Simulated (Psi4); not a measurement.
**CCSD/def2-SVP run of CH4AlClO (SMILES C[O][AlH][Cl])**

What is the energy change on altering one bond length of CH4AlClO at CCSD/def2-SVP? 

The calculation is run with Psi4 1.11.

### Step 1. The molecule

CH4AlClO has 8 atoms, charge 0, and is taken as a singlet. As SMILES, `C[O][AlH][Cl]`. Geometry: relaxed at PBE0-D4/def2-TZVP. This is one conformer, not always the lowest.

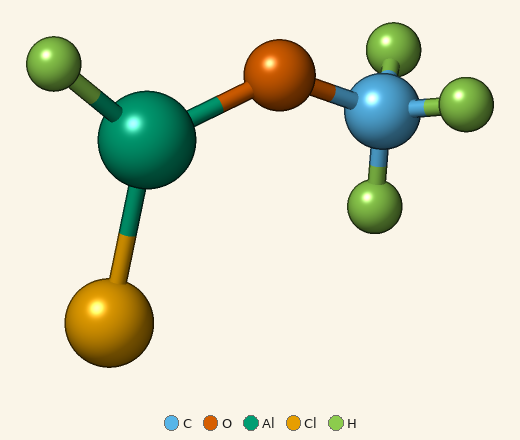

Viewed from a chosen angle; carbon blue, oxygen orange, aluminium teal, chlorine amber, hydrogen green.

### Step 2. The energy at CCSD/def2-SVP

input.dat

```
memory 1.6 GB

molecule m {
  C      0.132200     1.250600     0.263000
  O      0.645300     0.052000    -0.246000
  Al     0.103400    -1.519700    -0.426600
  Cl    -1.829000    -2.007800     0.224400
  H      0.118400     2.012400    -0.522500
  H     -0.886500     1.136200     0.650000
  H      0.770200     1.612600     1.075000
  H      1.038000    -2.593300    -1.072900
  units angstrom
  symmetry c1
}

set {
  basis def2-SVP
  puream true
  scf_type pk
  num_frozen_docc 12
}

e, wfn = energy('ccsd', return_wfn=True)
```

Started as:

```bash
$ psi4 -n 1 input.dat output.dat
```

output.dat:

```text
Psi4 1.11 release

   => Loading Basis Set <=

    Name: DEF2-SVP
    Role: ORBITAL
    Keyword: BASIS

         ---------------------------------------------------------
                                   SCF
                              RHF Reference
                        1 Threads,   1525 MiB Core
         ---------------------------------------------------------

  ==> Geometry <==

    Molecular point group: c1
    Full point group: C1

    Geometry (in Angstrom), charge = 0, multiplicity = 1:

       Center              X                  Y                   Z               Mass
    ------------   -----------------  -----------------  -----------------  -----------------
         C            0.645221115826     2.242235164081     0.308877892942    12.000000000000
         O            1.158321115826     1.043635164081    -0.200122107058    15.994914619570
         AL           0.616421115826    -0.528064835919    -0.380722107058    26.981538530000
         CL          -1.315978884174    -1.016164835919     0.270277892942    34.968852682000
         H            0.631421115826     3.004035164081    -0.476622107058     1.007825032230
         H           -0.373478884174     2.127835164081     0.695877892942     1.007825032230
         H            1.283221115826     2.604235164081     1.120877892942     1.007825032230
         H            1.551021115826    -1.601664835919    -1.027022107058     1.007825032230

  Running in c1 symmetry.

  Rotational constants: A =      0.30895  B =      0.08236  C =      0.06583 [cm^-1]
  Rotational constants: A =   9262.11632  B =   2469.22418  C =   1973.56601 [MHz]
  Nuclear repulsion =  196.040773346777712

  Charge       = 0
  Multiplicity = 1
  Electrons    = 48
  Nalpha       = 24
  Nbeta        = 24

  ==> Algorithm <==

  SCF Algorithm Type is PK.
  DIIS enabled.
  MOM disabled.
  Fractional occupation disabled.
  Guess Type is SAD.
  Energy threshold   = 1.00e-08
  Density threshold  = 1.00e-08
  Integral threshold = 1.00e-12

  ==> Primary Basis <==

  Basis Set: DEF2-SVP
    Blend: DEF2-SVP
    Number of shells: 40
    Number of basis functions: 84
    Number of Cartesian functions: 88
    Spherical Harmonics?: true
    Max angular momentum: 2

  ==> Integral Setup <==

  Using in-core PK algorithm.
   Calculation information:
      Number of atoms:                   8
      Number of AO shells:              40
      Number of primitives:             80
      Number of atomic orbitals:        88
      Number of basis functions:        84

      Integral cutoff                 1.00e-12
      Number of threads:                 1

  Performing in-core PK
  Using 12748470 doubles for integral storage.
  We computed 287564 shell quartets total.
  Whereas there are 336610 unique shell quartets.

  ==> DiskJK: Disk-Based J/K Matrices <==

    J tasked:                  Yes
    K tasked:                  Yes
    wK tasked:                  No
    Memory [MiB]:             1144
    Schwarz Cutoff:          1E-12

  Minimum eigenvalue in the overlap matrix is 1.1314748406E-02.
  Reciprocal condition number of the overlap matrix is 2.1924360037E-03.
    Using symmetric orthogonalization.

  ==> Pre-Iterations <==

  SCF Guess: Superposition of Atomic Densities via on-the-fly atomic UHF (no occupation information).

   -------------------------
    Irrep   Nso     Nmo
   -------------------------
     A         84      84
   -------------------------
    Total      84      84
   -------------------------

  ==> Iterations <==

                        Total Energy        Delta E     RMS |[F,P]|

   @RHF iter SAD:  -815.32066043149598   -8.15321e+02   0.00000e+00
   @RHF iter   1:  -816.19558170429559   -8.74921e-01   5.12424e-03 ADIIS/DIIS
   @RHF iter   2:  -816.25505955221286   -5.94778e-02   3.25788e-03 ADIIS/DIIS
   @RHF iter   3:  -816.28295158459400   -2.78920e-02   4.40584e-04 ADIIS/DIIS
   @RHF iter   4:  -816.28381119182450   -8.59607e-04   1.02705e-04 ADIIS/DIIS
   @RHF iter   5:  -816.28386468508472   -5.34933e-05   1.98495e-05 DIIS
   @RHF iter   6:  -816.28386721977586   -2.53469e-06   4.71184e-06 DIIS
   @RHF iter   7:  -816.28386741993779   -2.00162e-07   1.30742e-06 DIIS
   @RHF iter   8:  -816.28386743572548   -1.57877e-08   3.86401e-07 DIIS
   @RHF iter   9:  -816.28386743721319   -1.48771e-09   7.25344e-08 DIIS
   @RHF iter  10:  -816.28386743726219   -4.89990e-11   1.61579e-08 DIIS
   @RHF iter  11:  -816.28386743726435   -2.16005e-12   4.21032e-09 DIIS
  Energy and wave function converged.

  ==> Post-Iterations <==

    Orbital Energies [Eh]
    ---------------------

    Doubly Occupied:

       1A   -104.775143     2A    -58.487936     3A    -20.536849
       4A    -11.285303     5A    -10.539180     6A     -8.013433
       7A     -8.011600     8A     -8.011454     9A     -4.921078
      10A     -3.240440    11A     -3.239208    12A     -3.237246
      13A     -1.316145    14A     -1.071375    15A     -0.911799
      16A     -0.663264    17A     -0.624960    18A     -0.620338
      19A     -0.548196    20A     -0.484957    21A     -0.470046
      22A     -0.458634    23A     -0.450928    24A     -0.450142

    Virtual:

      25A      0.082310    26A      0.111793    27A      0.172617
      28A      0.196128    29A      0.234548    30A      0.266241
      31A      0.269072    32A      0.298073    33A      0.367733
      34A      0.447520    35A      0.456708    36A      0.534090
      37A      0.556944    38A      0.609025    39A      0.645342
      40A      0.646493    41A      0.674831    42A      0.689985
      43A      0.828505    44A      0.830880    45A      0.864591
      46A      0.879065    47A      0.899707    48A      0.922544
      49A      1.009040    50A      1.031046    51A      1.051254
      52A      1.070072    53A      1.096452    54A      1.170946
      55A      1.222526    56A      1.235767    57A      1.273472
      58A      1.274607    59A      1.407730    60A      1.465024
      61A      1.610337    62A      1.618026    63A      1.753910
      64A      1.774929    65A      1.797659    66A      1.812653
      67A      1.959865    68A      2.003746    69A      2.031490
      70A      2.119076    71A      2.167382    72A      2.278432
      73A      2.365836    74A      2.539696    75A      2.633505
      76A      2.654901    77A      3.016282    78A      3.016951
      79A      3.147940    80A      3.221545    81A      3.230853
      82A      3.409501    83A      3.589900    84A      3.761807

    Final Occupation by Irrep:
              A
    DOCC [    24 ]
    NA   [    24 ]
    NB   [    24 ]

  @RHF Final Energy:  -816.28386743726435

   => Energetics <=

    Nuclear Repulsion Energy =            196.0407733467777120
    One-Electron Energy =               -1519.9099737734377413
    Two-Electron Energy =                 507.5853329893956243
    Total Energy =                       -816.2838674372643482

Computation Completed

Properties will be evaluated at   0.000000,   0.000000,   0.000000 [a0]

Properties computed using the SCF density matrix

 Multipole Moments:

 ------------------------------------------------------------------------------------
     Multipole            Electronic (a.u.)      Nuclear  (a.u.)        Total (a.u.)
 ------------------------------------------------------------------------------------

 L = 1.  Multiply by 2.5417464519 to convert [e a0] to [Debye]
 Dipole X            :         -3.3863721            3.5374040            0.1510318
 Dipole Y            :         -6.7820145            7.1758341            0.3938196
 Dipole Z            :         -0.3591190            0.3982387            0.0391198
 Magnitude           :                                                    0.4235975

 ------------------------------------------------------------------------------------

	total time  =          1 seconds =       0.02 minutes
 MINTS: Wrapper to libmints.

   Calculation information:
      Number of threads:                 1
      Number of atoms:                   8
      Number of AO shells:              40
      Number of SO shells:              40
      Number of primitives:             80
      Number of atomic orbitals:        88
      Number of basis functions:        84

      Number of irreps:                  1
      Integral cutoff                 1.00e-12
      Number of functions per irrep: [  84 ]

 OEINTS: Overlap, kinetic, potential, dipole, and quadrupole integrals
         stored in file 35.

      Computing two-electron integrals...done
      Computed 5239676 non-zero two-electron integrals.
        Stored in file 33.

	Wfn Parameters:
	--------------------
	Wavefunction         = CCSD
	Number of irreps     = 1
	Number of MOs        = 84
	Number of active MOs = 72
	AO-Basis             = NONE
	Semicanonical        = false
	Reference            = RHF
	Print Level          = 1

	IRREP	# MOs	# FZDC	# DOCC	# SOCC	# VIRT	# FZVR
	-----	-----	------	------	------	------	------
	 A	   84	    12	    12	    0	    60	    0
	Transforming integrals...
	IWL integrals will be deleted.
	(OO|OO)...
	Presorting SO-basis two-electron integrals.
	Sorting File: SO Ints (nn|nn) nbuckets = 1
	Constructing frozen core operators
	Starting first half-transformation.
	Sorting half-transformed integrals.
	First half integral transformation complete.
	Starting second half-transformation.
	Two-electron integral transformation complete.
	(OO|OV)...
	Starting second half-transformation.
	Two-electron integral transformation complete.
	(OO|VV)...
	Starting second half-transformation.
	Two-electron integral transformation complete.
	(OV|OO)...
	Starting first half-transformation.
	Sorting half-transformed integrals.
	First half integral transformation complete.
	Starting second half-transformation.
	Two-electron integral transformation complete.
	(OV|OV)...
	Starting second half-transformation.
	Two-electron integral transformation complete.
	(OV|VV)...
	Starting second half-transformation.
	Two-electron integral transformation complete.
	(VV|OO)...
	Starting first half-transformation.
	Sorting half-transformed integrals.
	First half integral transformation complete.
	Starting second half-transformation.
	Two-electron integral transformation complete.
	(VV|OV)...
	Starting second half-transformation.
	Two-electron integral transformation complete.
	(VV|VV)...
	Starting second half-transformation.
	Two-electron integral transformation complete.
	Frozen core energy     =   -919.32929453447787

	Size of irrep 0 of <ab|cd> integrals:     12.960 (MW) /    103.680 (MB)
	Total:                                    12.960 (MW) /    103.680 (MB)

	Size of irrep 0 of <ia|bc> integrals:      2.592 (MW) /     20.736 (MB)
	Total:                                     2.592 (MW) /     20.736 (MB)

	Size of irrep 0 of tijab amplitudes:       0.518 (MW) /      4.147 (MB)
	Total:                                     0.518 (MW) /      4.147 (MB)

	Nuclear Rep. energy          =    196.04077334677771
	SCF energy                   =   -816.28386743726435
	One-electron energy          =   -169.84912605984223
	Two-electron energy          =     76.85377981028057
	Reference energy             =   -816.28386743726185

	total time  =          2 seconds =       0.03 minutes
            **************************
            *                        *
            *        CCENERGY        *
            *                        *
            **************************

    Nuclear Rep. energy (wfn)     =  196.040773346777712
    SCF energy          (wfn)     = -816.283867437264348
    Reference energy    (file100) = -816.283867437261847

    Input parameters:
    -----------------
    Wave function   =     CCSD
    Reference wfn   =     RHF
    Brueckner       =     No
    Memory (Mbytes) =     1600.0
    Maxiter         =     50
    R_Convergence   =     1.0e-07
    E_Convergence   =     1.0e-06
    Restart         =     Yes
    DIIS            =     Yes
    AO Basis        =     NONE
    ABCD            =     NEW
    Cache Level     =     2
    Cache Type      =     LOW
    Print Level     =     1
    Num. of threads =     1
    # Amps to Print =     10
    Print MP2 Amps? =     No
    Analyze T2 Amps =     No
    Print Pair Ener =     No
    Local CC        =     No
    SCS-MP2         =     False
    SCSN-MP2        =     False
    SCS-CCSD        =     False

MP2 correlation energy -0.5183263252025357
                Solving CC Amplitude Equations
                ------------------------------
  Iter             Energy              RMS        T1Diag      D1Diag    New D1Diag    D2Diag
  ----     ---------------------    ---------   ----------  ----------  ----------   --------
     0        -0.518326325202536    0.000e+00    0.000000    0.000000    0.000000    0.120310
     1        -0.542312623211078    7.001e-02    0.009096    0.029643    0.029643    0.128355
     2        -0.555354029492294    2.334e-02    0.009479    0.030406    0.030406    0.135988
     3        -0.558623412283398    1.132e-02    0.011316    0.038274    0.038274    0.139330
     4        -0.558551652272532    2.870e-03    0.011821    0.040725    0.040725    0.139695
     5        -0.558566559202139    1.286e-03    0.012046    0.042111    0.042111    0.139717
     6        -0.558574440614816    4.300e-04    0.012132    0.042676    0.042676    0.139703
     7        -0.558564415667124    1.423e-04    0.012147    0.042812    0.042812    0.139696
     8        -0.558564004067733    4.252e-05    0.012150    0.042849    0.042849    0.139697
     9        -0.558564848978001    1.291e-05    0.012151    0.042855    0.042855    0.139697
    10        -0.558564362035431    4.948e-06    0.012151    0.042856    0.042856    0.139697
    11        -0.558564480236248    1.603e-06    0.012151    0.042855    0.042855    0.139696
    12        -0.558564460526110    5.255e-07    0.012151    0.042856    0.042856    0.139696
    13        -0.558564476422721    2.085e-07    0.012151    0.042855    0.042855    0.139696
    14        -0.558564480195379    7.049e-08    0.012151    0.042855    0.042855    0.139696

    Iterations converged.

    Largest TIA Amplitudes:
              8   0         0.0281969304
             11   0         0.0230794586
              4   0        -0.0169030822
              6   1        -0.0096311330
              3   8        -0.0092147223
              3   1        -0.0089573930
              9   4         0.0083952170
              5   7        -0.0082984760
              8   9         0.0080569906
              9   7         0.0069966444

    Largest TIjAb Amplitudes:
      8   8  26  26        -0.0235647601
      8   8  28  28        -0.0227075871
     10  10  26  26        -0.0223044289
      3   3   8   8        -0.0220438240
      4   4  22  22        -0.0212385588
      4   4   5   5        -0.0198483512
      8   8  27  27        -0.0198310739
     10  10  25  25        -0.0172413580
      4   4   5  22        -0.0168336547
      4   4  22   5        -0.0168336547

    SCF energy       (wfn)                    = -816.283867437264348
    Reference energy (file100)                = -816.283867437261847

    Opposite-spin MP2 correlation energy      =   -0.392859460530077
    Same-spin MP2 correlation energy          =   -0.125466864672459
    Singles MP2 correlation energy            =   -0.000000000000000
    MP2 correlation energy                    =   -0.518326325202536
      * MP2 total energy                      = -816.802193762464412

    Opposite-spin CCSD correlation energy     =   -0.443026040635848
    Same-spin CCSD correlation energy         =   -0.115538439559531
    Singles CCSD correlation energy           =    0.000000000000000
    CCSD correlation energy                   =   -0.558564480195379
      * CCSD total energy                     = -816.842431917457247

    Psi4 run time: 0:00:10.49
```

Run time: 11 s. Hardware: 1 thread of Intel Xeon 6975P-C (Granite Rapids), shared host; peak memory 0.47 GiB.

[end of part 1 of 2]
